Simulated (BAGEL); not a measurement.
# CH2FNOSn (SMILES O=C=[N][SnH2][F]): a chain of runs

Wanted: a single-point energy (HF/ANO-RCC-VDZP), then the energy (NEVPT2(2,2)/ANO-RCC-VDZP) of CH2FNOSn. 

The calculation is run with BAGEL 1.2.2.

## (1) The structure to begin with

CH2FNOSn has 7 atoms, charge 0, and is taken as a singlet. As SMILES, `O=C=[N][SnH2][F]`. One bond was lengthened or shortened from a relaxed shape.

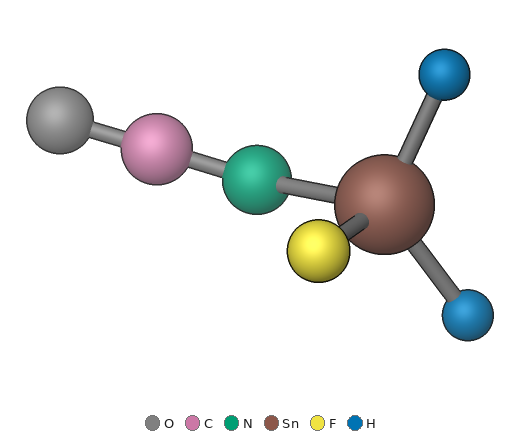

Viewed from a chosen angle; oxygen grey, carbon pink, nitrogen teal, tin brown, fluorine yellow, hydrogen blue.

## (2) The energy at HF/ANO-RCC-VDZP (DKH2, density fitting with AutoAux) (run 1)

Contents of hf.json:

```json
{ "bagel": [

{
  "title": "molecule",
  "basis": "ano-rcc-vdzp.json",
  "df_basis": "ano-rcc-vdzp-autoaux.json",
  "angstrom": "true",
  "dkh": "true",
  "geometry": [
    { "atom": "O", "xyz": [      -0.376851,      -2.797551,      -1.162354 ] },
    { "atom": "C", "xyz": [      -0.276651,      -1.835051,      -0.514554 ] },
    { "atom": "N", "xyz": [      -0.176051,      -0.886451,       0.218646 ] },
    { "atom": "Sn", "xyz": [       0.002249,       1.103349,       0.087746 ] },
    { "atom": "F", "xyz": [      -0.877100,       1.510000,      -1.220100 ] },
    { "atom": "H", "xyz": [      -0.773751,       1.767849,       1.434446 ] },
    { "atom": "H", "xyz": [       1.608649,       1.500249,      -0.273954 ] }
  ]
},

{
  "title": "hf"
},

{
  "title": "print",
  "file": "orbitals.molden",
  "orbitals": "true"
}

]}
```

The basis set ANO-RCC-VDZP is read from a file made from the Basis Set Exchange's data (not shown).

Started as:

```
$ BAGEL_NUM_THREADS=1 BAGEL hf.json > hf.out
```

What it wrote:

```text
* using 1 threads per process

  ===============================================================
  ===============================================================

  *** Geometry ***

  { "atom" : "O", "xyz" : [     -0.712145,     -5.286605,     -2.196531 ] },
  { "atom" : "C", "xyz" : [     -0.522795,     -3.467744,     -0.972366 ] },
  { "atom" : "N", "xyz" : [     -0.332688,     -1.675150,      0.413181 ] },
  { "atom" : "Sn", "xyz" : [      0.004250,      2.085027,      0.165816 ] },
  { "atom" : "F", "xyz" : [     -1.657479,      2.853486,     -2.305655 ] },
  { "atom" : "H", "xyz" : [     -1.462177,      3.340750,      2.710710 ] },
  { "atom" : "H", "xyz" : [      3.039906,      2.835060,     -0.517698 ] },

  Number of auxiliary basis functions:     1238

  Since a DF basis is specified, we compute 2- and 3-index integrals:
    o Being stored without compression. Storage requirement is 0.118 GB

  Number of basis functions:      109
  Number of electrons      :       82

    * METHOD: MOLECULE                             1.93

  *** RHF ***

  === Nuclear Repulsion ===
   465.1430115562

      * DIIS with orbital gradients will be used.

  === RHF iteration (ano-rcc-vdzp.json) ===
      0      -6440.15608717          0.01950881           0.43
      1      -6440.34105626          0.01424225           0.42
      2      -6440.49106519          0.00158702           0.42
      3      -6440.49286609          0.00083599           0.41
      4      -6440.49340015          0.00018042           0.41
      5      -6440.49342873          0.00004299           0.41
      6      -6440.49343186          0.00001536           0.41
      7      -6440.49343245          0.00000769           0.43
      8      -6440.49343257          0.00000373           0.42
      9      -6440.49343261          0.00000200           0.43
     10      -6440.49343263          0.00000123           0.43
     11      -6440.49343263          0.00000049           0.43
     12      -6440.49343263          0.00000021           0.43
     13      -6440.49343263          0.00000009           0.42
     14      -6440.49343263          0.00000005           0.43
     15      -6440.49343263          0.00000002           0.43
     16      -6440.49343263          0.00000001           0.43
     17      -6440.49343263          0.00000001           0.41
    * SCF iteration converged.

    * Permanent dipole moment:
           (   -0.521555,    -1.285076,    -0.737298) a.u.

    * METHOD: HF                                   9.01

    * METHOD: PRINT                                0.02

  ===============================================================
```

It took 11 s on 1 thread of AMD EPYC 9R45 (Zen 5), shared host; peak memory 0.43 GiB.

## (3) The energy at NEVPT2(2,2)/ANO-RCC-VDZP (DKH2, density fitting with AutoAux) (run 2)

Contents of input.json:

```json
{ "bagel" : [

{
  "title" : "molecule",
  "basis" : "ano-rcc-vdzp.json",
  "df_basis" : "ano-rcc-vdzp-autoaux.json",
  "angstrom" : "true",
  "dkh" : "true",
  "geometry" : [
    { "atom" : "O", "xyz" : [      -0.376851,      -2.797551,      -1.162354 ] },
    { "atom" : "C", "xyz" : [      -0.276651,      -1.835051,      -0.514554 ] },
    { "atom" : "N", "xyz" : [      -0.176051,      -0.886451,       0.218646 ] },
    { "atom" : "Sn", "xyz" : [       0.002249,       1.103349,       0.087746 ] },
    { "atom" : "F", "xyz" : [      -0.877100,       1.510000,      -1.220100 ] },
    { "atom" : "H", "xyz" : [      -0.773751,       1.767849,       1.434446 ] },
    { "atom" : "H", "xyz" : [       1.608649,       1.500249,      -0.273954 ] }
  ]
},

{
  "title" : "hf"
},

{
  "title" : "nevpt2",
  "nstate" : 1,
  "nact" : 2,
  "nclosed" : 40,
  "active" : [31, 42],
  "maxiter" : 200,
  "natocc" : "true",
  "ncore" : 22
},

{
  "title" : "print",
  "file" : "orbitals.molden",
  "orbitals" : "true"
}

]}
```

The basis set ANO-RCC-VDZP is read from a file made from the Basis Set Exchange's data (not shown).

Started as:

```
$ BAGEL_NUM_THREADS=1 BAGEL input.json > input.out
```

What it wrote:

```text
* using 1 threads per process

  ===============================================================
  ===============================================================

  *** Geometry ***

  { "atom" : "O", "xyz" : [     -0.712145,     -5.286605,     -2.196531 ] },
  { "atom" : "C", "xyz" : [     -0.522795,     -3.467744,     -0.972366 ] },
  { "atom" : "N", "xyz" : [     -0.332688,     -1.675150,      0.413181 ] },
  { "atom" : "Sn", "xyz" : [      0.004250,      2.085027,      0.165816 ] },
  { "atom" : "F", "xyz" : [     -1.657479,      2.853486,     -2.305655 ] },
  { "atom" : "H", "xyz" : [     -1.462177,      3.340750,      2.710710 ] },
  { "atom" : "H", "xyz" : [      3.039906,      2.835060,     -0.517698 ] },

  Number of auxiliary basis functions:     1238

  Since a DF basis is specified, we compute 2- and 3-index integrals:
    o Being stored without compression. Storage requirement is 0.118 GB

  Number of basis functions:      109
  Number of electrons      :       82

    * METHOD: MOLECULE                             1.92

  *** RHF ***

  === Nuclear Repulsion ===
   465.1430115562

      * DIIS with orbital gradients will be used.

  === RHF iteration (ano-rcc-vdzp.json) ===
      0      -6440.15608717          0.01950881           0.42
      1      -6440.34105626          0.01424225           0.41
      2      -6440.49106519          0.00158702           0.41
      3      -6440.49286609          0.00083599           0.41
      4      -6440.49340015          0.00018042           0.41
      5      -6440.49342873          0.00004299           0.41
      6      -6440.49343186          0.00001536           0.47
      7      -6440.49343245          0.00000769           0.42
      8      -6440.49343257          0.00000373           0.43
      9      -6440.49343261          0.00000200           0.46
     10      -6440.49343263          0.00000123           0.43
     11      -6440.49343263          0.00000049           0.43
     12      -6440.49343263          0.00000021           0.45
     13      -6440.49343263          0.00000009           0.45
     14      -6440.49343263          0.00000005           0.44
     15      -6440.49343263          0.00000002           0.43
     16      -6440.49343263          0.00000001           0.43
     17      -6440.49343263          0.00000001           0.42
    * SCF iteration converged.

    * Permanent dipole moment:
           (   -0.521555,    -1.285076,    -0.737298) a.u.

    * METHOD: HF                                   9.12

    * freezing 22 orbitals
  ---------------------------
      CASSCF calculation
  ---------------------------

    ==== Active orbitals : =====
         Orbital 31
         Orbital 42
    ============================

    * nstate   :      1
    * nclosed  :     40
    * nact     :      2
    * nvirt    :     67
  === CASSCF iteration (ano-rcc-vdzp.json) ===

    * Using the second-order algorithm

      0  0     -6440.49350298     1.56e-05      0.12

      1  0     -6440.49402722     5.91e-05      1.65

      2  0     -6440.49483378     8.78e-05      1.85

      3  0     -6440.49709136     2.24e-04      2.01

      4  0     -6440.50507292     7.71e-04      2.07

      5  0     -6440.50613103     4.93e-04      3.11

      6  0     -6440.50736552     6.64e-05      3.36

      7  0     -6440.50774062     3.07e-04      2.97

      8  0     -6440.50948186     4.19e-04      3.09

      9  0     -6440.50984404     4.98e-04      3.50

     10  0     -6440.51049481     8.12e-05      3.32

     11  0     -6440.51058115     9.82e-05      3.23

     12  0     -6440.51061791     1.30e-05      3.22

     13  0     -6440.51062192     8.61e-06      3.04

     14  0     -6440.51062218     1.51e-06      3.30

     15  0     -6440.51062217     7.44e-07      3.01

     16  0     -6440.51062219     3.77e-07      3.58

     17  0     -6440.51062218     1.98e-07      3.54

     18  0     -6440.51062218     1.07e-07      3.44

     19  0     -6440.51062217     5.74e-08      3.46

     20  0     -6440.51062217     3.65e-08      3.37

     21  0     -6440.51062218     1.68e-08      3.44

     22  0     -6440.51062218     1.24e-08      3.35

     23  0     -6440.51062217     1.57e-08      3.25

     24  0     -6440.51062218     6.05e-09      3.18

    * Second-order optimization converged. *

     guess   0:   closed 1.                   open ..

  === FCI iteration ===

      0  0     -6440.49270675     7.55e-02      0.00
      1  0     -6440.51054897     3.74e-03      0.00
      2  0 *   -6440.51062217     9.26e-16      0.00

     * ci vector, state   0, <S^2> = 0.0000
       2.     0.9930172961
       .2    -0.1179688504

  === DF-NEVPT2 calculation ===

    * 3-index integral transformation done
    * assembly done

      NEVPT2 correlation energy:   -1.1486755657      0.38

          (+0)     -0.9174408303
          (+0)'    -0.1385786213
          (+1)     -0.0303137297
          (+1)'    -0.0001653985
          (+2)     -0.0014518225
          (-1)     -0.0543789240
          (-1)'    -0.0000393911
          (-2)     -0.0063068484

      NEVPT2 total energy:       -6441.6592977424

    * METHOD: NEVPT2                              76.53

    * METHOD: PRINT                                0.02

  ===============================================================
```

Wall time 88 s (1 thread of AMD EPYC 9R45 (Zen 5), shared host); peak memory 0.46 GiB.

## (4) What came out

| quantity | value |
| --- | --- |
| run 1, HF/ANO-RCC-VDZP: total energy | -6440.49343 Eh |
| run 1, HF/ANO-RCC-VDZP: dipole moment | 3.99 D |
| run 1, HF/ANO-RCC-VDZP: HOMO energy | -11.82 eV |
| run 1, HF/ANO-RCC-VDZP: LUMO energy | 2.46 eV |
| run 1, HF/ANO-RCC-VDZP: HOMO–LUMO gap | 14.27 eV |
| run 2, NEVPT2(2,2)/ANO-RCC-VDZP: total energy | -6441.65930 Eh |
